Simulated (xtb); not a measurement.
Run report: C$_{3}$H$_{8}$Cl$_{2}$Si, calculation of the molecule and its ions

The run: calculation of the molecule and its ions of C$_{3}$H$_{8}$Cl$_{2}$Si, SMILES CC[SiH2]C(Cl)Cl. Method and program: GFN1-xTB (xtb 6.7.1).

The geometry was optimised with GFN1-xTB.

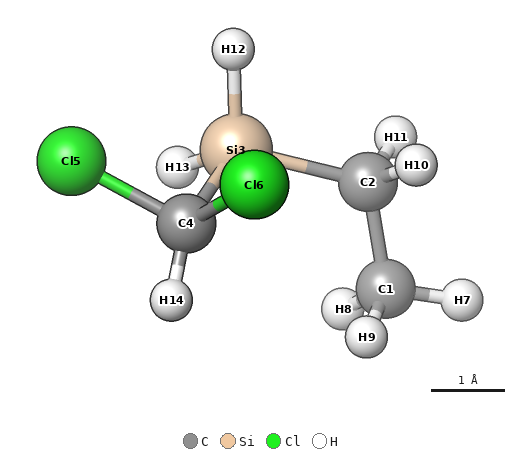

**Figure 1.** The structure (ball-and-stick view, seen at a tilt; atoms are numbered from 1 in the order of the input). Bond lengths as drawn: C–C 1.55 Å, C–Cl 1.79 to 1.81 Å, C–H 1.09 to 1.10 Å, C–Si 1.90 to 1.92 Å and H–Si 1.45 Å.

**Input (struc.tmol)**
```
$coord
      0.501816772394     -3.612173692700     -0.178843680435  c
      2.082440394815     -1.153923463480     -0.148948213143  c
      0.277676356753      1.848624581415     -1.073988048409  si
     -2.508120101648      2.477714408303      1.097023809868  c
     -3.287821100669      5.382015591979     -0.527762712085  cl
     -1.108702317318      3.157751251511      4.092844429759  cl
      1.687582121075     -5.226699001796      0.309537139214  h
     -0.309839495394     -3.945842634525     -2.046063166916  h
     -1.043733533153     -3.509467077826      1.183781136249  h
      2.928451883549     -0.981126906644      1.745199870614  h
      3.709721355253     -1.450383697912     -1.412286819239  h
      1.981906964985      3.969690978218     -0.824846556138  h
     -0.648554005972      1.579962218277     -3.641143194190  h
     -4.262863089192      1.463744061613      1.425477107589  h
$end
```

**File .CHRG**
```
0
```

**File .UHF**
```
0
```

Run on 1 thread of Intel Xeon @ 2.50GHz (Skylake/Cascade Lake), 189 GiB of memory available, shared host.

Launched with:
```bash
xtb struc.tmol --acc 10 --gfn 1 --vipea > run.log
```

**What the program printed**
```
* xtb version 6.7.1
   ID    Z sym.   atoms
    1    6 c      1, 2, 4
    2   14 si     3
    3   17 cl     5, 6
    4    1 h      7-14

           -------------------------------------------------
          |                Calculation Setup                |
           -------------------------------------------------

          program call               : xtb struc.tmol --acc 10 --gfn 1 --vipea
          coordinate file            : struc.tmol
          omp threads                :                     1

           -------------------------------------------------
          |                 G F N 1 - x T B                 |
           -------------------------------------------------

      * Hamiltonian:
        H0-scaling (s, p, d)           1.850000    2.250000    2.000000
        zeta-weighting                 0.000000
      * Dispersion:
        s8                             2.400000
        a1                             0.630000
        a2                             5.000000
        s9                             0.000000
      * Repulsion:
        kExp                           1.500000
        rExp                           1.000000
      * Coulomb:
        alpha                          2.000000
        third order                    atomic
        anisotropic                    false
      * Halogen bond correction:
        rad-scale                      1.300000
        damping                        0.440000

          ...................................................
          :                      SETUP                      :
          :.................................................:
          :  # basis functions                  58          :
          :  # atomic orbitals                  55          :
          :  # shells                           31          :
          :  # electrons                        38          :
          :  # halogen bonds                     0          :
          :  max. iterations                   250          :
          :  Hamiltonian                  GFN1-xTB          :
          :  restarted?                      false          :
          :  GBSA solvation                  false          :
          :  PC potential                    false          :
          :  electronic temp.          300.0000000     K    :
          :  accuracy                   10.0000000          :
          :  -> integral cutoff          0.2000000E+02      :
          :  -> integral neglect         0.1000000E-06      :
          :  -> SCF convergence          0.1000000E-04 Eh   :
          :  -> wf. convergence          0.2000000E-03 e    :
          :  Broyden damping             0.4000000          :
          :  net charge                          0          :
          :  unpaired electrons                  0          :
          ...................................................

 iter      E             dE          RMSdq      gap      omega  full diag
   1    -21.1281634 -0.211282E+02  0.698E+00    5.54       0.0  T
   2    -21.1640544 -0.358910E-01  0.432E+00    5.35       1.0  T
   3    -21.1639868  0.675566E-04  0.734E-01    5.35       1.0  T
   4    -21.1659714 -0.198461E-02  0.139E-01    5.27       1.0  T
   5    -21.1660482 -0.767870E-04  0.225E-02    5.28       1.2  T
   6    -21.1660508 -0.256647E-05  0.532E-03    5.29       5.0  T
   7    -21.1660510 -0.150070E-06  0.833E-04    5.29      32.1  T
   8    -21.1660510 -0.361643E-08  0.269E-04    5.29      99.3  T

   *** convergence criteria satisfied after 8 iterations ***

         #    Occupation            Energy/Eh            Energy/eV
      -------------------------------------------------------------
         1        2.0000           -0.9248358             -25.1661
       ...           ...                  ...                  ...
        13        2.0000           -0.4829279             -13.1411
        14        2.0000           -0.4777284             -12.9997
        15        2.0000           -0.4733112             -12.8795
        16        2.0000           -0.4618553             -12.5677
        17        2.0000           -0.4595761             -12.5057
        18        2.0000           -0.4423662             -12.0374
        19        2.0000           -0.4227004             -11.5023 (HOMO)
        20                         -0.2283168              -6.2128 (LUMO)
        21                         -0.2013339              -5.4786
        22                         -0.1780309              -4.8445
        23                         -0.1530605              -4.1650
        24                         -0.1460183              -3.9734
       ...                                ...                  ...
        55                          1.5122186              41.1496
      -------------------------------------------------------------
                  HL-Gap            0.1943836 Eh            5.2894 eV
             Fermi-level           -0.3255086 Eh           -8.8575 eV

 SCC (total)                   0 d,  0 h,  0 min,  0.041 sec
 SCC setup                      ...        0 min,  0.001 sec (  1.468%)
 Dispersion                     ...        0 min,  0.000 sec (  0.294%)
 classical contributions        ...        0 min,  0.000 sec (  0.133%)
 integral evaluation            ...        0 min,  0.012 sec ( 29.000%)
 iterations                     ...        0 min,  0.012 sec ( 28.765%)
 molecular gradient             ...        0 min,  0.016 sec ( 39.301%)
 printout                       ...        0 min,  0.000 sec (  0.952%)

         :::::::::::::::::::::::::::::::::::::::::::::::::::::
         ::                     SUMMARY                     ::
         :::::::::::::::::::::::::::::::::::::::::::::::::::::
         :: total energy             -21.013267708859 Eh    ::
         :: gradient norm              0.000025593350 Eh/a0 ::
         :: HOMO-LUMO gap              5.289446701880 eV    ::
         ::.................................................::
         :: SCC energy               -21.166050954992 Eh    ::
         :: -> electrostatic           0.004819064619 Eh    ::
         :: repulsion energy           0.159270466003 Eh    ::
         :: dispersion energy         -0.006487219870 Eh    ::
         :: halogen bond corr.         0.000000000000 Eh    ::
         :: add. restraining           0.000000000000 Eh    ::
         :: total charge               0.000000000000 e     ::
         :::::::::::::::::::::::::::::::::::::::::::::::::::::

           -------------------------------------------------
          |        vertical delta SCC IP calculation        |
           -------------------------------------------------

 iter      E             dE          RMSdq      gap      omega  full diag
   1    -20.6392718 -0.206393E+02  0.102E+00    5.29       0.0  T
   2    -20.6521574 -0.128856E-01  0.100E+00    5.14       1.0  T
   3    -20.6540793 -0.192185E-02  0.725E-01    5.18       1.0  T
   4    -20.6390868  0.149924E-01  0.759E-01    4.90       1.0  T
   5    -20.6548904 -0.158036E-01  0.160E-01    5.09       1.0  T
   6    -20.6549457 -0.552637E-04  0.423E-02    5.06       1.0  T
   7    -20.6549795 -0.337805E-04  0.110E-02    5.07       2.4  T
   8    -20.6549804 -0.936250E-06  0.441E-03    5.07       6.1  T
   9    -20.6549806 -0.173458E-06  0.112E-03    5.07      23.8  T
  10    -20.6549806 -0.198628E-07  0.494E-04    5.07      54.1  T
     SCC iter.                  ...        0 min,  0.008 sec
     gradient                   ...        0 min,  0.014 sec
------------------------------------------------------------------------
empirical IP shift (eV):    4.8455
delta SCC IP (eV):    9.0614
------------------------------------------------------------------------
           -------------------------------------------------
          |        vertical delta SCC EA calculation        |
           -------------------------------------------------

 iter      E             dE          RMSdq      gap      omega  full diag
   1    -21.2244917 -0.212245E+02  0.182E+00    0.70       0.0  T
   2    -21.2869755 -0.624839E-01  0.158E+00    0.58       1.0  T
   3    -21.2902602 -0.328465E-02  0.118E+00    0.60       1.0  T
   4    -21.2883549  0.190527E-02  0.594E-01    0.50       1.0  T
   5    -21.2908656 -0.251069E-02  0.218E-01    0.62       1.0  T
   6    -21.2914834 -0.617816E-03  0.994E-02    0.55       1.0  T
   7    -21.2916711 -0.187659E-03  0.251E-02    0.57       1.1  T
   8    -21.2916670  0.412158E-05  0.152E-02    0.56       1.8  T
   9    -21.2916727 -0.572945E-05  0.300E-03    0.57       8.9  T
  10    -21.2916730 -0.276618E-06  0.762E-04    0.57      35.1  T
  11    -21.2916730 -0.720127E-08  0.222E-04    0.57     120.5  T
     SCC iter.                  ...        0 min,  0.008 sec
     gradient                   ...        0 min,  0.014 sec
------------------------------------------------------------------------
empirical EA shift (eV):    4.8455
delta SCC EA (eV):   -1.4272
------------------------------------------------------------------------
           -------------------------------------------------
          |                Property Printout                |
           -------------------------------------------------

    * Orbital Energies and Occupations

         #    Occupation            Energy/Eh            Energy/eV
      -------------------------------------------------------------
         1        2.0000           -0.7103503             -19.3296
       ...           ...                  ...                  ...
         8        2.0000           -0.3857349             -10.4964
         9        2.0000           -0.3634647              -9.8904
        10        2.0000           -0.3548902              -9.6571
        11        2.0000           -0.3459174              -9.4129
        12        2.0000           -0.3369232              -9.1681
        13        2.0000           -0.3241135              -8.8196
        14        2.0000           -0.3060949              -8.3293
        15        2.0000           -0.3020520              -8.2193
        16        2.0000           -0.2840557              -7.7295
        17        2.0000           -0.2821695              -7.6782
        18        2.0000           -0.2805986              -7.6355
        19        2.0000           -0.2399350              -6.5290
        20        1.0000           -0.0294991              -0.8027 (HOMO)
        21        0.0000           -0.0086579              -0.2356 (LUMO)
        22                          0.0029087               0.0791
        23                          0.0046451               0.1264
        24                          0.0180772               0.4919
        25                          0.0420826               1.1451
        26                          0.0659053               1.7934
        27                          0.0745062               2.0274
        28                          0.0840290               2.2865
        29                          0.0992715               2.7013
        30                          0.1016357               2.7656
        31                          0.1106862               3.0119
       ...                                ...                  ...
        55                          1.6841377              45.8277
      -------------------------------------------------------------
                  HL-Gap            0.0208412 Eh            0.5671 eV
             Fermi-level           -0.0768978 Eh           -2.0925 eV

  Mulliken/CM5 charges         n(s)   n(p)   n(d)
     1c    -0.06183 -0.20922   1.006  3.056  0.000
     2c    -0.13226 -0.20419   1.028  3.104  0.000
     3si    0.07071 -0.20449   1.229  2.005  0.696
     4c     0.09600  0.07899   1.188  2.716  0.000
     5cl   -0.35092 -0.34709   1.940  5.327  0.084
     6cl   -0.39198 -0.39163   1.946  5.371  0.075
     7h    -0.01709  0.03401   1.017  0.000  0.000
     8h    -0.01118  0.04096   1.011  0.000  0.000
     9h    -0.00658  0.04576   1.007  0.000  0.000
    10h     0.02199  0.07831   0.978  0.000  0.000
    11h    -0.00079  0.05525   1.001  0.000  0.000
    12h    -0.07823  0.01274   1.078  0.000  0.000
    13h    -0.09299 -0.00384   1.093  0.000  0.000
    14h    -0.04485  0.01444   1.045  0.000  0.000

Wiberg/Mayer (AO) data.
largest (>0.10) Wiberg bond orders for each atom

 ---------------------------------------------------------------------------
     #   Z sym  total        # sym  WBO       # sym  WBO       # sym  WBO
 ---------------------------------------------------------------------------
     1   6 c    3.997 --     2 c    0.990     7 h    0.986     8 h    0.983
                             9 h    0.980
     2   6 c    3.939 --     1 c    0.990     3 si   0.984    11 h    0.952
                            10 h    0.948
     3  14 si   4.625 --     4 c    1.102     2 c    0.984    13 h    0.940
                            12 h    0.936     5 cl   0.320     6 cl   0.164
     4   6 c    3.701 --     3 si   1.102    14 h    0.996     6 cl   0.774
                             5 cl   0.727
     5  17 cl   1.220 --     4 c    0.727     3 si   0.320
     6  17 cl   1.106 --     4 c    0.774     3 si   0.164
     7   1 h    1.021 --     1 c    0.986
     8   1 h    1.045 --     1 c    0.983
     9   1 h    1.064 --     1 c    0.980
    10   1 h    1.009 --     2 c    0.948
    11   1 h    1.017 --     2 c    0.952
    12   1 h    0.996 --     3 si   0.936
    13   1 h    0.993 --     3 si   0.940
    14   1 h    1.116 --     4 c    0.996
 ---------------------------------------------------------------------------

Topologies differ in total number of bonds
Writing topology from bond orders to xtbtopo.mol

 dipole moment from electron density (au)
     X       Y       Z
   1.4728  -3.3510  -1.0084  total (Debye):    9.650

           -------------------------------------------------
          | TOTAL ENERGY              -21.138889748833 Eh   |
          | GRADIENT NORM               0.139879353877 Eh/α |
          | HOMO-LUMO GAP               0.567119183104 eV   |
           -------------------------------------------------

------------------------------------------------------------------------
------------------------------------------------------------------------
 total:
 *  cpu-time:     0 d,  0 h,  0 min,  0.118 sec
 * ratio c/w:     0.982 speedup
 SCF:
 *  cpu-time:     0 d,  0 h,  0 min,  0.101 sec
 * ratio c/w:     0.981 speedup
```

**Standard error**
```
normal termination of xtb
```

**Summary**

- outcome: converged
- electrons treated: 38
- total energy: −21.013268 hartree
- dispersion energy: −0.006487 hartree
- basis functions: 58
- peak memory: 0.071 GiB

**Remarks**

Settings chosen away from the usual ones: method = gfn1-xtb; task = vipea; x = {"accuracy": 10}; geo = {"prev": "A"}. These settings are looser than, or depart from, a standard set-up, so the numbers are not reference values for this system.
